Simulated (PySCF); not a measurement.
# EPR calculation of MnH₁₂O₆ (charge +2)

The run: EPR calculation of MnH₁₂O₆, charge +2, multiplicity 6. Method and program: UKS PBE0, IGLO-III on O, def2-TZVP-core on Mn, pcH-1 on H, non-relativistic, mean-field spin-orbit, GIAO (PySCF 2.14.0).

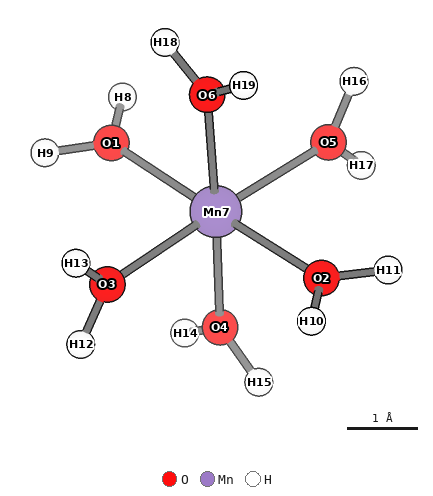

The structure as given in the input (ball-and-stick view, seen at a tilt; atoms are numbered from 1 in the order of the input). Sticks mark near contacts. Bond lengths as drawn: H–O 0.97 Å and Mn–O 2.18 to 2.19 Å.

Input file:
```
{"job": {"kind": "epr", "xc": "PBE0"}, "charge": 2, "multiplicity": 6}
O      1.280842    -0.563291    -1.685618
O     -1.298363     0.535042     1.673251
O      1.747204     0.562651     1.189778
O     -0.090727     2.043070    -0.775411
O     -1.796959    -0.523922    -1.132481
O      0.152682    -2.053326     0.736798
Mn     0.001160    -0.000450     0.001254
H      1.000090    -0.951098    -2.526818
H      2.242327    -0.468450    -1.743839
H     -1.030226     0.873334     2.539480
H     -2.264478     0.482089     1.692769
H      2.168606     1.433231     1.224282
H      2.260836    -0.007181     1.779844
H      0.330269     2.377008    -1.580354
H     -0.578583     2.789676    -0.399380
H     -2.205593    -1.398377    -1.204497
H     -2.324444     0.063833    -1.692007
H      0.693333    -2.764052     0.363738
H     -0.287536    -2.429837     1.512180
```

The first line tells a small driver script what to run in PySCF; the rest is the geometry in Å.

What the program printed:
```
UKS, coarse grid
  cycle   1  E = -1597.93526838  |g| = 4.15e+00
  cycle   2  E = -1505.32810967  |g| = 1.97e+01
  cycle   3  E = -1563.43588437  |g| = 1.32e+01
  cycle   4  E = -1578.92200373  |g| = 1.06e+01
  cycle   5  E = -1582.75017609  |g| = 9.23e+00
  cycle   6  E = -1589.29624821  |g| = 8.22e+00
  cycle   7  E = -1594.80962242  |g| = 6.64e+00
  cycle   8  E = -1596.98187366  |g| = 5.92e+00
  cycle   9  E = -1597.96694720  |g| = 5.62e+00
  cycle  10  E = -1545.49920420  |g| = 6.15e+00
[... 42 cycles left out ...]
  cycle  13  E = -1608.70138720  |g| = 1.20e-01
  cycle  14  E = -1608.70568322  |g| = 4.78e-02
  cycle  15  E = -1608.70643245  |g| = 1.40e-02
  cycle  16  E = -1608.70650551  |g| = 6.70e-03
  cycle  17  E = -1608.70651860  |g| = 3.04e-03
  cycle  18  E = -1608.70652174  |g| = 6.19e-04
  cycle  19  E = -1608.70652188  |g| = 3.25e-04
  cycle  20  E = -1608.70652191  |g| = 1.28e-04
  cycle  21  E = -1608.70652192  |g| = 5.07e-05
  cycle  22  E = -1608.70652192  |g| = 2.33e-05
E = -1608.70652192 Eh   <S^2> = 8.7525 (exact 8.7500)
g shifts (ppm)      1          2          3
  rmc          -692       -692       -692
  gc             69         69         69
  oz_so        -229       -219       -215
  total        -852       -842       -838
hyperfine (MHz)  atom isotope    a_iso     a_fc   dipolar eigenvalues
    0   17O      -9.52      -9.52     -2.10      0.55      1.55
    1   17O      -9.59      -9.60     -2.11      0.52      1.59
    2   17O      -9.56      -9.57     -2.11      0.53      1.58
    3   17O      -9.52      -9.53     -2.11      0.54      1.56
    4   17O      -9.54      -9.54     -2.11      0.55      1.56
    5   17O      -9.54      -9.55     -2.11      0.53      1.57
    6  55Mn    -198.43    -196.98     -0.03     -0.00      0.03
    7    1H       1.29       1.29     -3.42     -3.15      6.57
    8    1H       1.28       1.28     -3.43     -3.15      6.57
    9    1H       1.27       1.27     -3.44     -3.16      6.60
   10    1H       1.25       1.25     -3.46     -3.18      6.64
   11    1H       1.27       1.27     -3.45     -3.17      6.62
   12    1H       1.27       1.27     -3.44     -3.16      6.60
   13    1H       1.27       1.27     -3.44     -3.16      6.60
   14    1H       1.27       1.27     -3.43     -3.15      6.58
   15    1H       1.27       1.27     -3.43     -3.15      6.58
   16    1H       1.28       1.28     -3.43     -3.15      6.58
   17    1H       1.27       1.27     -3.45     -3.17      6.62
   18    1H       1.26       1.26     -3.44     -3.16      6.60
zero-field splitting (cm-1)  D = 0.0012  E = 0.0002  (spin-spin -0.0003, spin-orbit 0.0014)
```

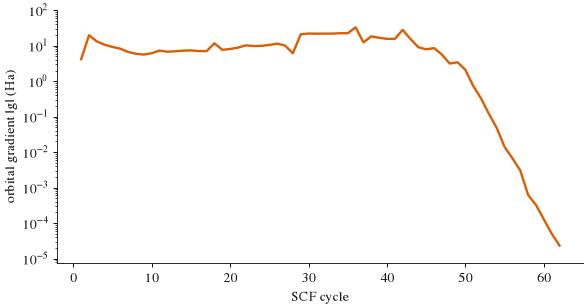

Convergence of the self-consistent field: orbital gradient |g| against the SCF cycle. All cycles printed in the log are drawn one after another.

Key numbers:

- outcome: converged
- total energy: −1608.706522 hartree
- ⟨S²⟩: 8.752
- isotropic g: 2.0015
- hardware: 8 threads of Intel Xeon @ 2.50GHz (Skylake/Cascade Lake), 189 GiB of memory available, shared host
- wall time: 21 min (CPU time 36 min)
- peak memory: 2.4 GiB

Notes:

DFT tends to underestimate g shifts of metal centres.
